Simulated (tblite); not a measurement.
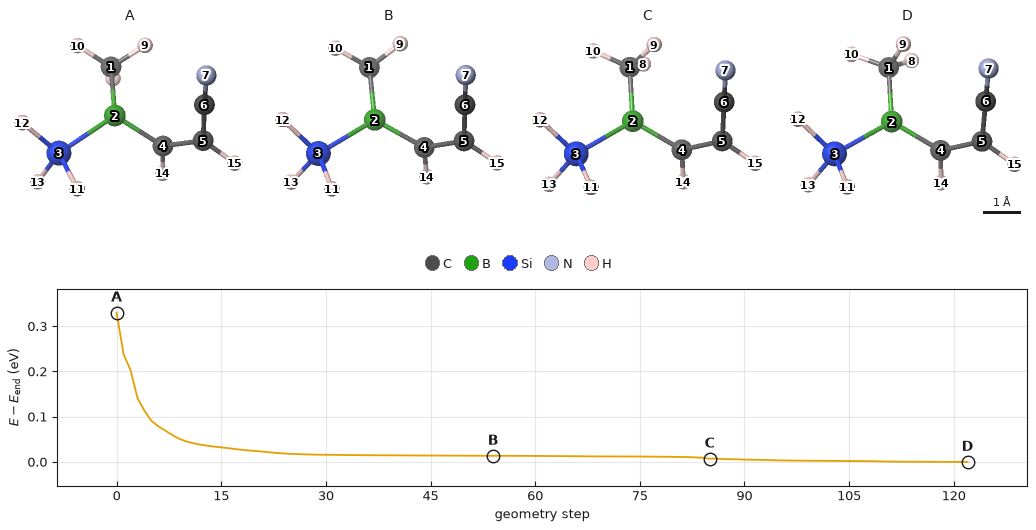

Frames of a relaxation of C4H8BNSi, marked on the history of the run. Style: ball-and-stick. Shown at a tilt.

Method: GFN2-xTB geometry optimisation, gas phase in tblite. 

What happens along the run?

Answer. H9 moves most after the best rigid fit: 0.87 Å. By element the largest moves are H 0.87 Å, N 0.43 Å, C 0.28 Å, B 0.27 Å, Si 0.04 Å. Near-neighbour distances that change, for instance: B2–Si3 1.935 → 1.976 Å, C4–C5 1.312 → 1.344 Å, C1–H8 1.118 → 1.089 Å, C5–C6 1.425 → 1.405 Å. Bond angles that change, for instance: B2–C1–H8 106.7° → 114.5°, B2–Si3–H11 107.5° → 114.4°, H12–Si3–H13 112.6° → 105.9°. After 122 geometry steps the energy has fallen by 0.330 eV. The run took 0.58 s on 1 thread of Arm Neoverse V2 (shared host). From step 0 to 54: B2 moves most (0.24 Å), energy −0.316 eV. From step 54 to 85: H atoms move most (0.44 Å), energy −0.006 eV. From step 85 to 122: H9 moves most (0.35 Å), energy −0.007 eV.
